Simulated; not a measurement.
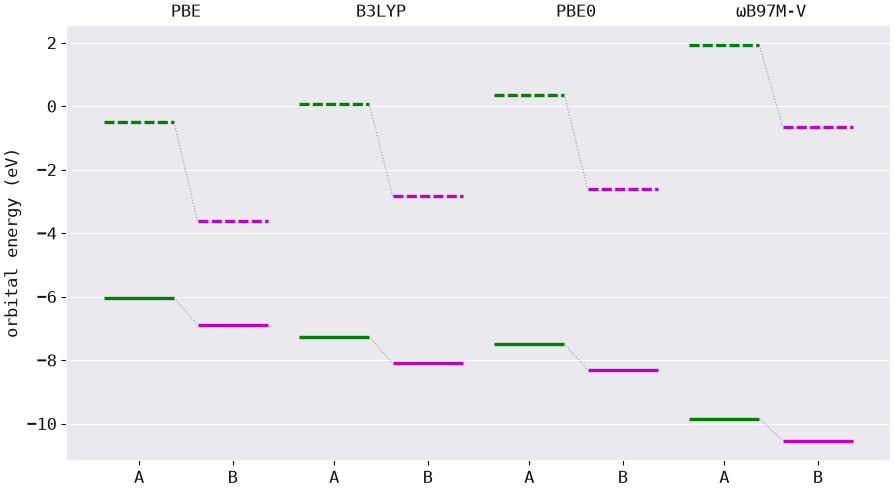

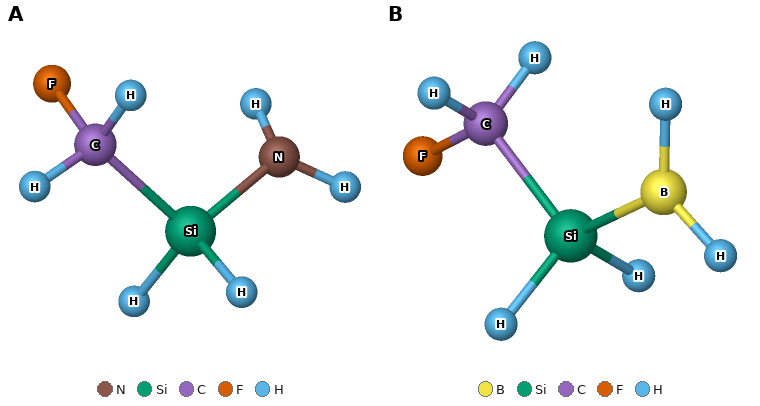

One change: A, CH₆FNSi (SMILES N[SiH2]CF), becomes B, CH₆BFSi (SMILES B[SiH2]CF). NH₂ on Si is replaced by BH₂. HOMO (solid) and LUMO (dashed) computed in def2-TZVPP at PBE0-D4/def2-TZVP geometries, both minima by their frequencies, gas phase. Empty levels above zero depend strongly on the basis.

### What does the change do to HOMO and LUMO?

PBE: the HOMO falls by 0.85 eV, the LUMO falls by 3.11 eV, and the separation goes from 5.53 to 3.27 eV. B3LYP: the HOMO falls by 0.85 eV, the LUMO falls by 2.91 eV, and the separation goes from 7.34 to 5.27 eV. PBE0: the HOMO falls by 0.83 eV, the LUMO falls by 2.98 eV, and the separation goes from 7.84 to 5.69 eV. ωB97M-V: the HOMO falls by 0.70 eV, the LUMO falls by 2.58 eV, and the separation goes from 11.76 to 9.88 eV.

### Do the functionals agree on the effect?

They agree on the direction for both levels; the HOMO shift lies between −0.85 and −0.70 eV and the LUMO shift between −3.11 and −2.58 eV, while the separations themselves differ by up to 6.6 eV between functionals.

Note: one conformer of each flexible molecule.
